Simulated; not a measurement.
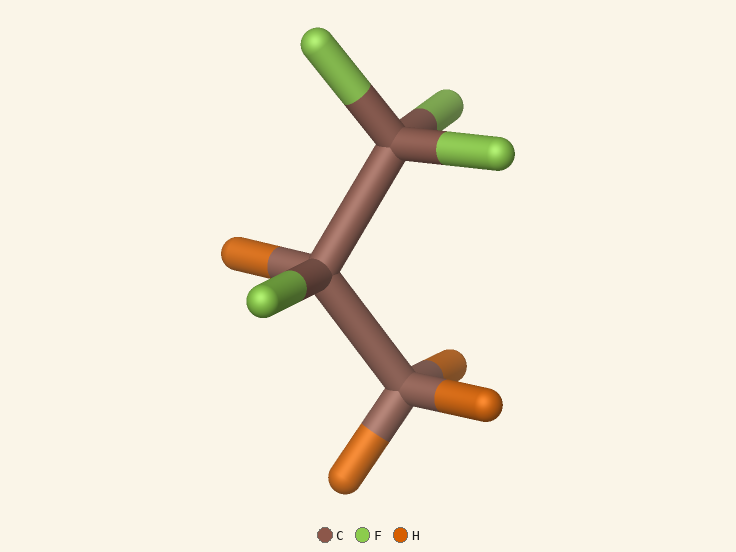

The picture shows the input geometry.

Input file:

```yaml
crystal:
  periodic: [false, false, false]
  atoms:
    - {symbol: C, position_ang: [-0.121419, -1.295689, -0.187421]}
    - {symbol: C, position_ang: [0.530141, -0.032404, 0.305438]}
    - {symbol: F, position_ang: [1.760712, 0.128886, -0.288788]}
    - {symbol: C, position_ang: [-0.287636, 1.214894, -0.004294]}
    - {symbol: F, position_ang: [-0.521569, 1.350360, -1.310051]}
    - {symbol: F, position_ang: [-1.470500, 1.147499, 0.621205]}
    - {symbol: F, position_ang: [0.332807, 2.316905, 0.414975]}
    - {symbol: H, position_ang: [-0.256542, -1.257574, -1.268845]}
    - {symbol: H, position_ang: [-1.093172, -1.434480, 0.288121]}
    - {symbol: H, position_ang: [0.512734, -2.147070, 0.060085]}
    - {symbol: H, position_ang: [0.679945, -0.048327, 1.389974]}
basis:
  gaussian: {orbitals: def2-SVP}
hamiltonian: {xc: {name: r2SCAN}, dispersion: d4}
md: {timestep: 0.5 fs, n_steps: 20, ensemble: nvt_langevin, temperature: 700, initial_velocities: maxwell_boltzmann, friction: 0.01, seed: 558}
```

Command:

```sh
dft run in.yaml --threads 4 --pin off --events-out ev --progress --plain --max-ram 11315MiB
```

Output (its end):

```
mean field -14026.53037691 eV, -515.4654838278 hartree, gradient 3.2e-5 eV, S^2 0.000000; 1 other end points of the search recorded, 0 dependent functions left out
the calculation of the forces begins
reference -14026.53038352 eV, -515.4654840705 hartree; 29, 29 occupied and 89, 89 virtual orbitals, 1298 factors
md step    20: t =    10.00 fs  T =   384.5 K  F+E_penalty+E_count = -14026.57978081 eV  E_kin = 0.546654 eV  (30 SCF iters)
Total energy: -14026.57978742 eV, -515.4672996303 hartree
Atom 0 at    -0.097164    -1.339773    -0.229572 Å, force    -0.913318     1.850834    -0.880272 eV/Å
Atom 1 at     0.556576    -0.050841     0.336458 Å, force     0.413667    -1.175883    -2.362554 eV/Å
Atom 2 at     1.796594     0.115847    -0.329592 Å, force    -0.841020     0.236148     0.149312 eV/Å
Atom 3 at    -0.287591     1.211589     0.014099 Å, force    -0.809530     0.207600    -0.741498 eV/Å
Atom 4 at    -0.604964     1.345703    -1.341552 Å, force     1.377184    -0.153761     1.657248 eV/Å
Atom 5 at    -1.505029     1.248936     0.590137 Å, force     0.410544    -0.656857     0.464525 eV/Å
Atom 6 at     0.379777     2.271312     0.475757 Å, force     0.008214     0.119390    -0.711452 eV/Å
Atom 7 at    -0.303705    -1.172488    -1.327111 Å, force     0.422206    -0.039007     0.799794 eV/Å
Atom 8 at    -1.096177    -1.447767     0.195967 Å, force    -0.283929    -0.119870     0.373130 eV/Å
Atom 9 at     0.425264    -2.276251    -0.132375 Å, force     0.772386    -0.334253     0.403738 eV/Å
Atom 10 at     0.861211    -0.086135     1.374444 Å, force    -0.556404     0.065660     0.848029 eV/Å
Dipole moment:    -0.099553    -0.421958     0.250064 e Å
```

Self-consistency was reached.

Time and hardware: the run behind this (11 atoms in its input) took 51 s of wall time on 4 threads of Arm Neoverse V1. The host was shared, and the program was a development build.
